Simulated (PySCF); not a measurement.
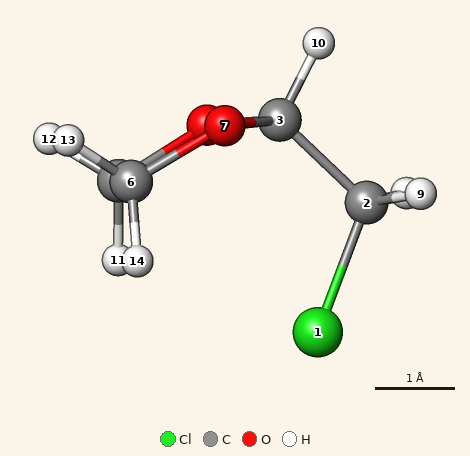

**Figure 1.** The input geometry (ball-and-stick view, seen at a tilt; atoms are numbered from 1 in the order of the input). Bond lengths as drawn: C–C 1.54 Å, C–Cl 1.78 Å, C–H 1.09 to 1.10 Å and C–O 1.40 to 1.42 Å.

**Excited-state calculation of C₄H₇ClO₂**

C₄H₇ClO₂ (2-(chloromethyl)-1,3-dioxolane), computed with TDDFT B97-D/aug-pcSseg-1, vertical, gas phase, core orbitals frozen in the response (PySCF 2.14.0).

The geometry comes from this level: GFN2-xTB. It belongs to a series of runs on one base structure; here: B97-D/aug-pcSseg-1; 25 states; conv 1e-11; guess vsap.

The input:
```
{"job": {"kind": "uv", "xc": "B97-D", "basis": "aug-pcSseg-1", "nstates": 25, "ntriplets": 0, "tda": false, "scf": {"conv": 1e-11, "guess": "vsap"}}, "charge": 0, "multiplicity": 1}
Cl     1.459831     0.119719     1.766577
C      1.829383     0.145360     0.030638
C      0.568525     0.042538    -0.848849
O     -0.140335    -1.144126    -0.649960
C     -1.217910    -0.868333     0.228738
C     -1.336637     0.667573     0.227334
O     -0.319555     1.103301    -0.658745
H      2.480166    -0.703708    -0.174066
H      2.337469     1.085752    -0.178807
H      0.916043     0.066275    -1.894591
H     -1.002771    -1.257102     1.229516
H     -2.105455    -1.362539    -0.172462
H     -2.292243     1.018006    -0.168655
H     -1.177190     1.086811     1.226234
```

The first line tells a small driver script what to run in PySCF; the rest is the geometry in Å.

Command:
```bash
OMP_NUM_THREADS=1 python <driver script> task.json out
```

Log:
```
final grid: 116600 points
cycle   1  E = -727.9333926908  dE =  3.712e+01  |g| = 8.837e+00  |ddm| = 8.709e+02
cycle   2  E = -688.7795314025  dE =  3.915e+01  |g| = 1.630e+01  |ddm| = 8.473e+02
cycle   3  E = -747.4930006379  dE = -5.871e+01  |g| = 7.524e+00  |ddm| = 7.017e+01
cycle   4  E = -764.8897373991  dE = -1.740e+01  |g| = 2.899e+00  |ddm| = 1.413e+01
cycle   5  E = -765.8360131472  dE = -9.463e-01  |g| = 2.190e+00  |ddm| = 9.315e+00
cycle   6  E = -766.9850122815  dE = -1.149e+00  |g| = 4.812e-01  |ddm| = 4.424e+00
cycle   7  E = -766.9897349186  dE = -4.723e-03  |g| = 4.889e-01  |ddm| = 1.622e+00
cycle   8  E = -767.0390898835  dE = -4.935e-02  |g| = 6.221e-02  |ddm| = 9.319e-01
cycle   9  E = -767.0400067046  dE = -9.168e-04  |g| = 2.016e-02  |ddm| = 1.720e-01
cycle  10  E = -767.0400666915  dE = -5.999e-05  |g| = 1.218e-02  |ddm| = 5.000e-02
cycle  11  E = -767.0400948964  dE = -2.820e-05  |g| = 3.212e-03  |ddm| = 2.054e-02
cycle  12  E = -767.0400967487  dE = -1.852e-06  |g| = 1.032e-03  |ddm| = 5.881e-03
cycle  13  E = -767.0400969461  dE = -1.974e-07  |g| = 2.331e-04  |ddm| = 1.994e-03
cycle  14  E = -767.0400969585  dE = -1.241e-08  |g| = 6.993e-05  |ddm| = 5.797e-04
cycle  15  E = -767.0400969597  dE = -1.196e-09  |g| = 1.720e-05  |ddm| = 1.674e-04
cycle  16  E = -767.0400969597  dE = -2.319e-11  |g| = 1.357e-05  |ddm| = 5.500e-05
cycle  17  E = -767.0400969597  dE = -4.820e-11  |g| = 1.193e-06  |ddm| = 2.699e-05
cycle  18  E = -767.0400969597  dE =  3.183e-12  |g| = 4.501e-07  |ddm| = 3.027e-06
converged SCF energy = -767.0400969597

Static polarisability (au): isotropic 70.263, principal 62.377 72.333 76.079

Singlet excitations
state   eV       nm        f      main configurations
  1   5.6051    221.2   0.01617   H->L 0.99
  2   5.7307    216.4   0.02177   H->L+1 0.98
  3   5.8945    210.3   0.00001   H-1->L 0.97
  4   5.9674    207.8   0.00085   H-1->L+1 0.97
  5   6.0417    205.2   0.01188   H->L+2 0.99
  6   6.2605    198.0   0.00226   H->L+3 0.99
  7   6.3181    196.2   0.00295   H->L+4 0.77, H-1->L+2 0.23
  8   6.3302    195.9   0.00044   H-1->L+2 0.77, H->L+4 0.23
  9   6.5585    189.0   0.00089   H-1->L+3 1.00
 10   6.5803    188.4   0.03009   H->L+5 0.99
 11   6.6215    187.2   0.00545   H-1->L+4 1.00
 12   6.7016    185.0   0.00268   H->L+6 0.84, H-2->L 0.15
 13   6.7184    184.5   0.00458   H-2->L 0.84, H->L+6 0.16
 14   6.8867    180.0   0.00547   H-1->L+5 0.99
 15   6.9088    179.5   0.00094   H->L+7 0.99
 16   6.9175    179.2   0.00895   H-2->L+1 0.91
 17   7.0066    177.0   0.00327   H-1->L+6 0.99
 18   7.1523    173.3   0.00104   H->L+8 0.98
 19   7.1569    173.2   0.02791   H-3->L 0.98
 20   7.1801    172.7   0.00425   H-2->L+2 0.86
 21   7.2080    172.0   0.00034   H-1->L+7 0.94
 22   7.3262    169.2   0.00905   H-3->L+1 0.88
 23   7.4222    167.0   0.00221   H-2->L+3 0.93
 24   7.4469    166.5   0.01230   H-2->L+4 0.86, H-1->L+8 0.10
 25   7.4628    166.1   0.00185   H-1->L+8 0.87, H-2->L+4 0.11
```

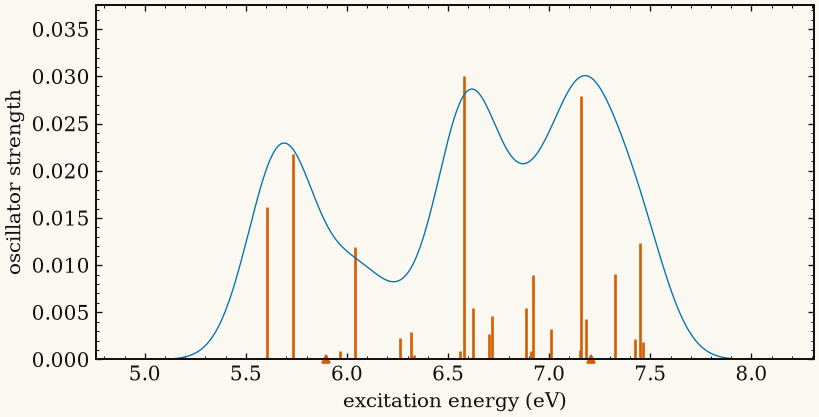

**Figure 2.** Computed excitations as sticks (degenerate states added up, dark ones marked on the axis), with a Gaussian envelope of 0.35 eV full width at half maximum, scaled to the tallest. Of the 25 states the lowest lies at 5.61 eV (f = 0.016); the strongest line is at 6.58 eV, or 188 nm (f = 0.030).

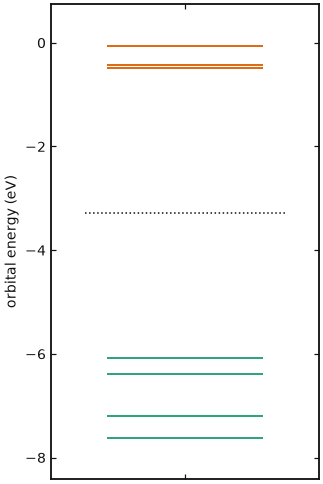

**Figure 3.** Orbital energies near the frontier; the dotted line parts filled from empty levels, and levels within 0.02 eV of each other stand side by side. Highest filled −6.08 eV, lowest empty −0.49 eV, 5.59 eV apart.

Summary:

| quantity | value |
| --- | --- |
| outcome | converged |
| total energy | −767.040097 hartree |
| HOMO | −6.08 eV |
| LUMO | −0.49 eV |
| dipole moment | 0.64 D |
| mean polarisability | 70.26 a.u. |
| lowest excitation | 5.61 eV |
| hardware | 1 CPU thread, shared host |
| wall time | 71 s |
| peak memory | 0.75 GiB |

Notes:

Settings chosen away from the usual ones: B97-D/aug-pcSseg-1; 25 states; conv 1e-11; guess vsap.

Hardware: one thread of Arm Neoverse V2. The machine was shared with other jobs.
